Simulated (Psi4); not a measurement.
# C5H10O (propyl vinyl ether) at HF/STO-3G

Aim: the energy change on altering one bond length of C5H10O (propyl vinyl ether) at HF/STO-3G, from 2 runs. Input form: a Python script.

Program for the calculation: Psi4 1.11.

2 further runs of the same task are left out: 2 set aside as unsound or not needed. Runs told in other sessions of the task aren't counted.

## 1. The molecule

The species is C5H10O (16 atoms), meant as a singlet with charge 0. SMILES: `C=COCCC`. The shape is that of a PBE0-D4/def2-TZVP optimisation. This is one conformer, not always the lowest.

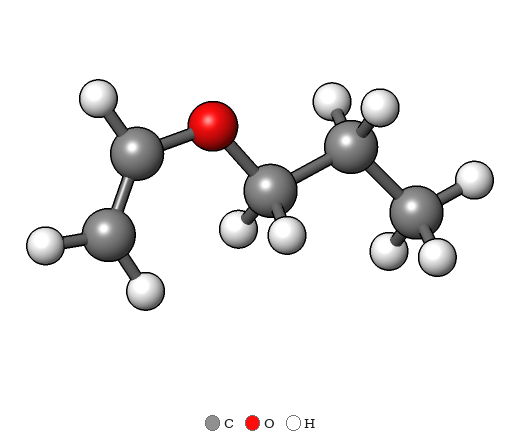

The structure, seen from a chosen angle (carbon grey, oxygen red, hydrogen white).

## 2. Energy and gradient at HF/STO-3G

Contents of c5h10o.xyz:

```xyz
16
C5H10O
C      2.607440     0.443220    -0.932720
C      2.233530     0.641250     0.328410
O      1.018740     0.460030     0.871920
C     -0.003670     0.001560     0.010690
C     -1.278310    -0.136300     0.806350
C     -2.428070    -0.627230    -0.055950
H      1.938260     0.094290    -1.706890
H      3.634690     0.639780    -1.205610
H      2.931980     0.992480     1.080840
H     -0.133890     0.713720    -0.815590
H      0.290130    -0.962410    -0.426710
H     -1.102350    -0.827210     1.636120
H     -1.522360     0.833060     1.250910
H     -3.344470    -0.723380     0.528850
H     -2.209670    -1.606100    -0.491640
H     -2.631980     0.063270    -0.878960
```

Contents of job.py:

```python
import psi4

psi4.set_memory(2200000000)
psi4.set_num_threads(1)
psi4.set_output_file('output.dat', False)

with open('c5h10o.xyz') as f:
    atoms = ''.join(f.readlines()[2:])
molecule = psi4.geometry('0 1\n' + atoms + 'symmetry c1\nno_reorient\nno_com')

psi4.set_options(dict(basis='STO-3G', reference='rhf', puream=True, e_convergence=1e-09, d_convergence=1e-08, scf_type='pk'))

result, w = psi4.gradient('hf', return_wfn=True)
print('gradient / Eh bohr^-1')
print(result.np.round(6))
print(f'energy = {w.energy():.10f} Eh')
```

Started as:

```bash
python job.py
```

output.dat:

```text
[...]
  Running in c1 symmetry.
[...]
  Nuclear repulsion =  237.624055361301572
[...]
  Multiplicity = 1
[...]
  Nalpha       = 24
  Nbeta        = 24
[...]
    Number of basis functions: 40
[...]
   @RHF iter   1:  -266.60898479704019   -4.75958e+00   6.54968e-03 ADIIS/DIIS
[...]
   @RHF iter  11:  -266.65587116904123   -1.70530e-12   8.04498e-09 DIIS
[...]
    Orbital Energies [Eh]
    ---------------------
    Doubly Occupied:
       1A    -20.295977     2A    -11.103654     3A    -11.083487
       4A    -11.053790     5A    -11.044044     6A    -10.987200
       7A     -1.340685     8A     -1.031193     9A     -0.959638
      10A     -0.889287    11A     -0.787381    12A     -0.718198
      13A     -0.635178    14A     -0.622940    15A     -0.592335
      16A     -0.551654    17A     -0.548629    18A     -0.497056
      19A     -0.470215    20A     -0.464468    21A     -0.447409
      22A     -0.423357    23A     -0.399008    24A     -0.265193
[...]
  @RHF Final Energy:  -266.65587116904123
   => Energetics <=
    Nuclear Repulsion Energy =            237.6240553613015720
    One-Electron Energy =                -834.1359032282254020
    Two-Electron Energy =                 329.8559766978826246
    Total Energy =                       -266.6558711690412338
[...]
 Multipole Moments:
 ------------------------------------------------------------------------------------
     Multipole            Electronic (a.u.)      Nuclear  (a.u.)        Total (a.u.)
 ------------------------------------------------------------------------------------
 L = 1.  Multiply by 2.5417464519 to convert [e a0] to [Debye]
 Dipole X            :        -24.4184339           24.1616225           -0.2568114
 Dipole Y            :         -9.2487836            9.1325550           -0.1162286
 Dipole Z            :        -13.2361399           13.0152241           -0.2209157
 Magnitude           :                                                    0.3581409
[...]
  -Total Gradient:
     Atom            X                  Y                   Z
    ------   -----------------  -----------------  -----------------
       1       -0.000417230195    -0.005033938062    -0.021236556249
       2       -0.035945319782     0.002324418405     0.049181406250
       3        0.028794274587    -0.002694376257    -0.043010046313
       4       -0.019484978525     0.002221647612     0.030807314775
       5        0.009832374882    -0.004320340984    -0.029307720010
       6        0.020495977445     0.008564057508     0.014566564211
       7       -0.004294864714    -0.001822990502    -0.003166037131
       8        0.003999986468     0.001461844317     0.001935480776
       9       -0.004370007473    -0.001434386762    -0.001400700863
      10        0.002988215787     0.002829734545     0.000253102688
      11        0.003898884758    -0.000778691518     0.001088080133
      12        0.001697392327    -0.002385925589     0.004368097573
[...]
```

The script printed:

```text
gradient / Eh bohr^-1
[[-4.1700e-04 -5.0340e-03 -2.1237e-02]
 [-3.5945e-02  2.3240e-03  4.9181e-02]
 [ 2.8794e-02 -2.6940e-03 -4.3010e-02]
 [-1.9485e-02  2.2220e-03  3.0807e-02]
 [ 9.8320e-03 -4.3200e-03 -2.9308e-02]
 [ 2.0496e-02  8.5640e-03  1.4567e-02]
 [-4.2950e-03 -1.8230e-03 -3.1660e-03]
 [ 4.0000e-03  1.4620e-03  1.9350e-03]
 [-4.3700e-03 -1.4340e-03 -1.4010e-03]
 [ 2.9880e-03  2.8300e-03  2.5300e-04]
 [ 3.8990e-03 -7.7900e-04  1.0880e-03]
 [ 1.6970e-03 -2.3860e-03  4.3680e-03]
 [-3.6000e-05  4.4710e-03  2.7800e-03]
 [-4.6860e-03 -8.4100e-04  1.4890e-03]
 [-1.2100e-04 -5.6900e-03 -3.1510e-03]
 [-2.3510e-03  3.1290e-03 -5.1980e-03]]
energy = -266.6558711690 Eh
```

Run time: 4.5 s. Hardware: 1 thread of Intel Xeon Platinum 8259CL at 2.50GHz (Skylake/Cascade Lake), shared host; peak memory 0.18 GiB.

## 3. The distorted shape

Contents of job.py:

```python
import psi4

psi4.set_memory(2200000000)
psi4.set_num_threads(1)
psi4.core.set_output_file('c5h10o.out', False)

geom = psi4.geometry("""
0 1
C      2.914159     0.580759    -0.674355
C      2.540249     0.778789     0.586775
O      1.325459     0.597569     1.130285
C     -0.003670     0.001560     0.010690
C     -1.278310    -0.136300     0.806350
C     -2.428070    -0.627230    -0.055950
H      2.244979     0.231829    -1.448525
H      3.941409     0.777319    -0.947245
H      3.238699     1.130019     1.339205
H     -0.133890     0.713720    -0.815590
H      0.290130    -0.962410    -0.426710
H     -1.102350    -0.827210     1.636120
H     -1.522360     0.833060     1.250910
H     -3.344470    -0.723380     0.528850
H     -2.209670    -1.606100    -0.491640
H     -2.631980     0.063270    -0.878960
units angstrom
symmetry c1
no_reorient
no_com
""")

options = {'puream': True, 'e_convergence': 1e-09, 'd_convergence': 1e-08, 'scf_type': 'pk'}
psi4.set_options(options)

E, wfn = psi4.gradient('hf/STO-3G', return_wfn=True)
psi4.oeprop(wfn, 'WIBERG_LOWDIN_INDICES', 'DIPOLE', 'MAYER_INDICES')
print('gradient / Eh bohr^-1')
print(E.np.round(6))
print(f'energy = {wfn.energy():.10f} Eh')
for k, v in sorted(psi4.core.scalar_variables().items()):
    print(f'{k:45s} {v:18.10f}')
```

Started as:

```bash
python job.py
```

c5h10o.out (excerpt; [...] marks lines left out):

```text
[...]
  Running in c1 symmetry.
[...]
  Nuclear repulsion =  226.130904392927505
[...]
  Multiplicity = 1
[...]
  Nalpha       = 24
  Nbeta        = 24
[...]
    Number of basis functions: 40
[...]
   @RHF iter   1:  -266.48646105967259   -5.02409e+00   8.26400e-03 ADIIS/DIIS
[...]
   @RHF iter  12:  -266.57281324801977   -1.47793e-12   4.77573e-09 DIIS
[...]
  @RHF Final Energy:  -266.57281324801977
   => Energetics <=
    Nuclear Repulsion Energy =            226.1309043929275049
    One-Electron Energy =                -811.5685892754274846
    Two-Electron Energy =                 318.8648716344802097
    Total Energy =                       -266.5728132480197701
[...]
  -Total Gradient:
     Atom            X                  Y                   Z
    ------   -----------------  -----------------  -----------------
       1       -0.006617244445    -0.006399663143    -0.020362592661
       2       -0.024930306070     0.008178154108     0.062401678763
       3        0.161325311130     0.053393810909     0.054228932421
       4       -0.119783831391    -0.042691069311    -0.053409319420
       5       -0.004654708312    -0.010114628429    -0.038485300724
       6        0.019648367671     0.009109070641     0.017839865618
       7       -0.002980666349    -0.001741552658    -0.004248098402
       8        0.004171852129     0.001704045812     0.002791968767
       9       -0.005561122878    -0.002209421945    -0.003443411016
      10       -0.008844859815    -0.003944325928    -0.008254883676
      11       -0.008751444559    -0.004320339064    -0.008169303051
      12        0.002921467819    -0.001932957461     0.003962874369
[...]
 Multipole Moments:
 ------------------------------------------------------------------------------------
     Multipole            Electronic (a.u.)      Nuclear  (a.u.)        Total (a.u.)
 ------------------------------------------------------------------------------------
 L = 1.  Multiply by 2.5417464519 to convert [e a0] to [Debye]
 Dipole X            :        -38.0165428           37.4927654           -0.5237774
 Dipole Y            :        -15.3104245           15.1105090           -0.1999155
 Dipole Z            :        -24.5352482           24.2447232           -0.2905250
 Magnitude           :                                                    0.6314379
[...]
```

On the terminal:

```text
gradient / Eh bohr^-1
[[-6.61700e-03 -6.40000e-03 -2.03630e-02]
 [-2.49300e-02  8.17800e-03  6.24020e-02]
 [ 1.61325e-01  5.33940e-02  5.42290e-02]
 [-1.19784e-01 -4.26910e-02 -5.34090e-02]
 [-4.65500e-03 -1.01150e-02 -3.84850e-02]
 [ 1.96480e-02  9.10900e-03  1.78400e-02]
 [-2.98100e-03 -1.74200e-03 -4.24800e-03]
 [ 4.17200e-03  1.70400e-03  2.79200e-03]
 [-5.56100e-03 -2.20900e-03 -3.44300e-03]
 [-8.84500e-03 -3.94400e-03 -8.25500e-03]
 [-8.75100e-03 -4.32000e-03 -8.16900e-03]
 [ 2.92100e-03 -1.93300e-03  3.96300e-03]
 [ 1.29600e-03  4.49900e-03  2.47300e-03]
 [-5.14100e-03 -1.11300e-03  8.14000e-04]
 [ 3.70000e-05 -5.50100e-03 -3.07300e-03]
 [-2.13400e-03  3.08300e-03 -5.06600e-03]]
energy = -266.5728132480 Eh
CURRENT ENERGY                                   -266.5728132480
CURRENT REFERENCE ENERGY                         -266.5728132480
DD SOLVATION ENERGY                                 0.0000000000
HF KINETIC ENERGY                                 264.2532003980
HF POTENTIAL ENERGY                              -530.8260136461
HF TOTAL ENERGY                                  -266.5728132480
HF VIRIAL RATIO                                     2.0087779934
NUCLEAR REPULSION ENERGY                          226.1309043929
ONE-ELECTRON ENERGY                              -811.5685892754
PCM POLARIZATION ENERGY                             0.0000000000
PE ENERGY                                           0.0000000000
SCF ITERATION ENERGY                             -266.5728132480
SCF ITERATIONS                                     12.0000000000
SCF TOTAL ENERGY                                 -266.5728132480
TWO-ELECTRON ENERGY                               318.8648716345
```

Wall time 4.5 s (1 thread of Intel Xeon Platinum 8259CL at 2.50GHz (Skylake/Cascade Lake), shared host); peak memory 0.19 GiB.

## 4. What came out

Level: HF/STO-3G.

| quantity | value |
| --- | --- |
| first shape: total energy | -266.65587 Eh |
| first shape: dipole moment | 0.91 D |
| first shape: HOMO energy | -7.22 eV |
| first shape: LUMO energy | 9.22 eV |
| first shape: HOMO–LUMO gap | 16.44 eV |
| first shape: largest force on an atom | 3.135 eV/Å |
| distorted shape: total energy | -266.57281 Eh |
| distorted shape: dipole moment | 1.60 D |
| distorted shape: HOMO energy | -6.83 eV |
| distorted shape: LUMO energy | 7.91 eV |
| distorted shape: HOMO–LUMO gap | 14.74 eV |
| distorted shape: largest force on an atom | 9.172 eV/Å |
| energy change with the O3–C4 bond stretched from 1.413 to 1.837 Å | 2.260 eV |

What this shows: With the O3–C4 bond stretched from 1.413 to 1.837 Å the energy rises by 2.26 eV (218 kJ/mol). The first shape isn't relaxed at this level, so the change isn't measured from a minimum. The minimal basis adds a large error of its own. The largest force (first shape) is 3.13 eV/Å: too large for a shape near rest; a basis without polarisation functions on a geometry from another level can give that. With no_com the log's rotational constants are taken about the origin, not the centre of mass, so they aren't the molecule's.
